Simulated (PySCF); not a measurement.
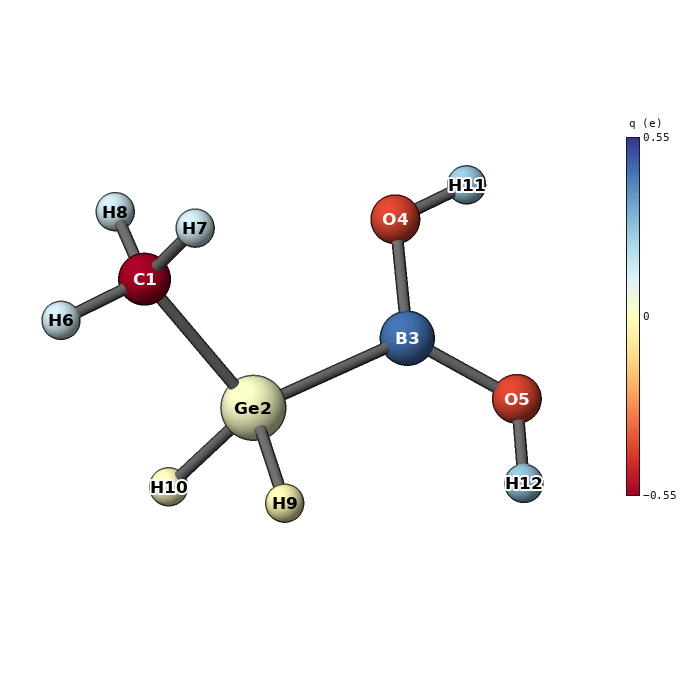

Atoms are coloured by their Mulliken charges. The computed structure is the end point of a GFN2-xTB optimisation. No frequency run is at hand to confirm it as a minimum. Level of theory: PBE0/pcSseg-1, gas phase (PySCF 2.14.0).

> Which atom carries the highest charge (most positive or least negative)?

B3 (0.44 e).

> And the lowest?

C1 (−0.54 e).

List the Mulliken charges.

| atom | value (e) |
| --- | --- |
| C1 | −0.54 |
| Ge2 | 0.02 |
| B3 | 0.44 |
| O4 | −0.40 |
| O5 | −0.40 |
| H6 | 0.14 |
| H7 | 0.13 |
| H8 | 0.14 |
| H9 | −0.02 |
| H10 | −0.01 |
| H11 | 0.24 |
| H12 | 0.26 |

Mulliken values depend strongly on the basis set and can even reverse the polarity of a bond. The geometry is semi-empirical. Around B, Ge such bond lengths and angles can be off by a tenth of an ångström or more and by several degrees, and values that hang on the shape move with them.

Run time: the PBE0/pcSseg-1 NMR shielding run behind this (12 atoms in its input) took 47 s of wall time on one thread of Intel Xeon at 2.5 GHz, with a peak memory of 0.66 GiB. The host was shared with other jobs.
